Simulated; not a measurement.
GaGeH$_{3}$O$_{2}$

The calculation's input:

```
crystal:
  periodic: [false, false, false]
  atoms:
    - { symbol: O, position_ang: [-1.4139, -0.3486, -0.6845] }
    - { symbol: Ga, position_ang: [-0.8039, -0.9721, 0.1044] }
    - { symbol: O, position_ang: [0.2551, -1.249, 0.9219] }
    - { symbol: Ge, position_ang: [1.3594, 0.2206, 0.6635] }
    - { symbol: H, position_ang: [-1.4964, 0.4818, -1.3064] }
    - { symbol: H, position_ang: [0.482, 1.4829, 1.0867] }
    - { symbol: H, position_ang: [1.6789, 0.3165, -0.8314] }
basis:
  gaussian: { orbitals: def2-SVP }
hamiltonian:
  xc: pbe
relax:
  f_tol: 0.02
  max_steps: 50
output:
  orbitals: {}
```

Launched as:

```sh
dft run input.yaml --threads 2 --pin off --max-ram 3072MiB --backend cpu --events-out ev --progress --plain --runs-dir out
```

The fields are those of the relaxed geometry.

All numbers below come from RKS PBE/def2-SVP.

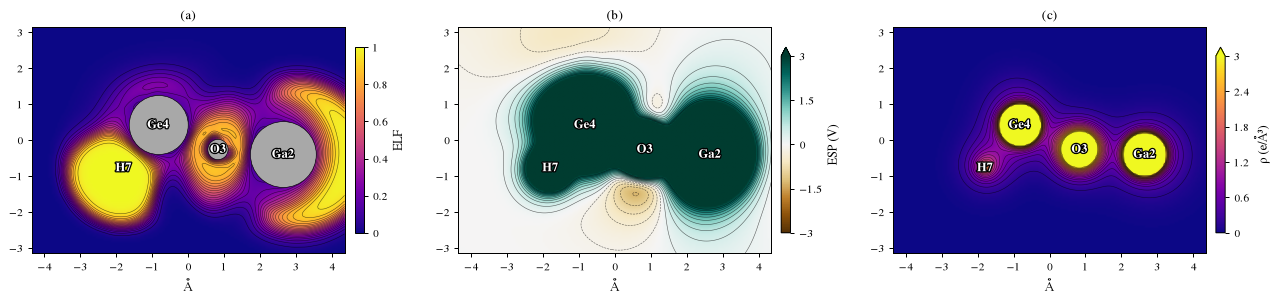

Figure 1. (a) ELF; (b) electrostatic potential; (c) total electron density on the plane of atoms Ga2, O3 and Ge4. Grey discs cover the atomic cores in the ELF map.

Q: Describe what can be read from this map.

A:
- The section cuts through Ga, O, Ge and H sites.
- Ge–O (1.78 Å): the density is about 0.91 e/Å³ at the midpoint; the ELF peaks at about 0.85 in the valence shell of O, 0.6 Å from its nucleus, and is about 0.30 at the midpoint.
- Ga–O (1.82 Å): ρ at the midpoint is about 0.75 e/Å³; the ELF peaks at about 0.80 in the valence shell of O, 0.6 Å from its nucleus, and is about 0.20 at the midpoint.
- Ge–H (1.56 Å): ρ is about 1 e/Å³ halfway; the ELF climbs to about 1 towards the hydrogen.
- The ELF also peaks beside O3, away from the bonds: lone-pair regions.
- In this plane, outside the dense part of the molecule, the potential is most negative (−1.3 V) near O3.

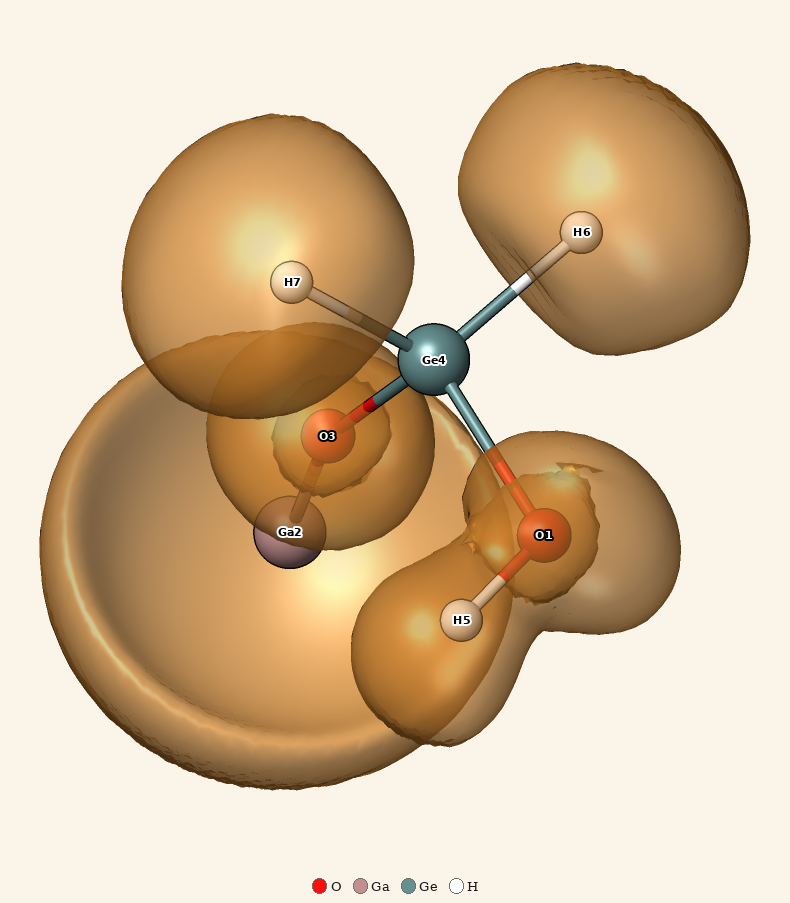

Figure 2. Isosurface of the electron localisation function at 0.75 (orange), seen at an oblique angle. Core shells and regions of very low density are left out.

Q: Describe the localisation domains.

A: The surface consists of two regions around hydrogen nuclei, one lobe on Ga, pointing away from the bonds (lone pairs), one region wrapped around O (its valence shell) and one joined region spread over several atoms (H, O), in which their bonds and any lone pairs are merged.

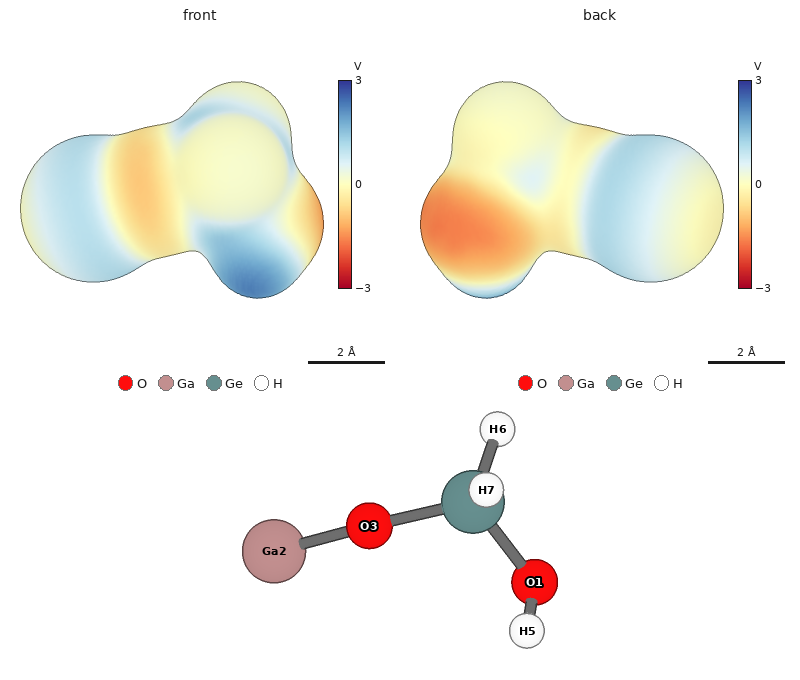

Figure 3. The molecular electrostatic potential painted on the density surface at 0.002 e/bohr³, seen from the front and from behind; the colour scale runs from red (negative) to blue (positive). The bare structure is drawn below in the same view.

Q: Which sites attract a positive test charge, and which a negative one?

A: A positive charge is drawn to the negative regions and a negative charge to the positive ones. The most negative region (about −1.6 V) lies over O1, the most positive (about +2.2 V) over H5. O1 is a likely acceptor of a hydrogen bond.

Run time: the PBE/def2-SVP relaxation behind this (7 atoms in its input) took 39 s of wall time on 2 threads of Intel Xeon 6975P-C (Granite Rapids), with a peak memory of 0.18 GiB. The host was shared with other jobs. The program was a development build.
